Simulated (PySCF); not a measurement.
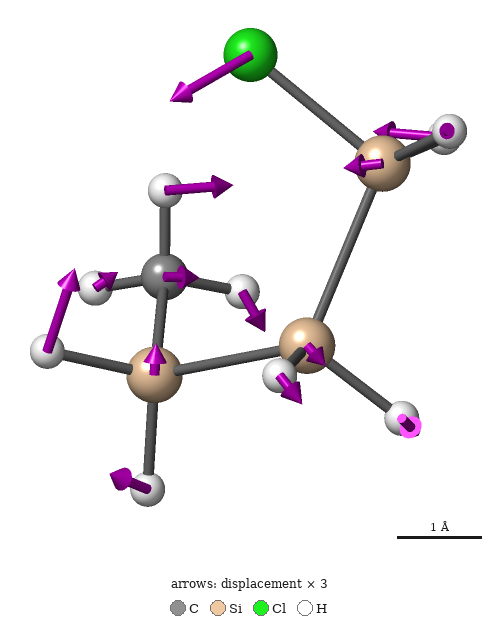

A relaxation of CH9ClSi3. The starting structure is drawn; purple arrows show the displacements, magnified 3 times. The two geometries are superimposed by the best rigid fit.

Style: ball-and-stick. Shown from a free direction.

The start comes from GFN2-xTB. Its atoms were then displaced at random by about 0.01 Å.

These are results of PySCF, PBE0-D3(BJ)/def2-SVP geometry optimisation, gas phase, not measurements. 

### What did the optimiser do to the structure, and how much energy did it gain?

The Cl atom moves most after the best rigid fit: 0.40 Å. By element the largest moves are Cl 0.40 Å, H 0.38 Å, Si 0.17 Å, C 0.15 Å. Among the contacts that change: H–Si 1.414 → 1.492 Å, Cl–Si 2.045 → 2.090 Å, Si–Si 2.316 → 2.350 Å, H–Si 1.465 → 1.499 Å. Bond angles that change, for instance: Si–Si–Si 116.6° → 106.0°, Si–Si–H 112.9° → 107.9°, H–Si–H 103.7° → 108.5°. After 8 geometry steps the energy has fallen by 6.50 kcal/mol.

Run time: the PBE0-D3(BJ)/def2-SVP geometry optimisation behind this (14 atoms in its input) took 67 s on one thread of Arm Neoverse V2, with a peak memory of 0.52 GiB. The host was shared with other jobs.
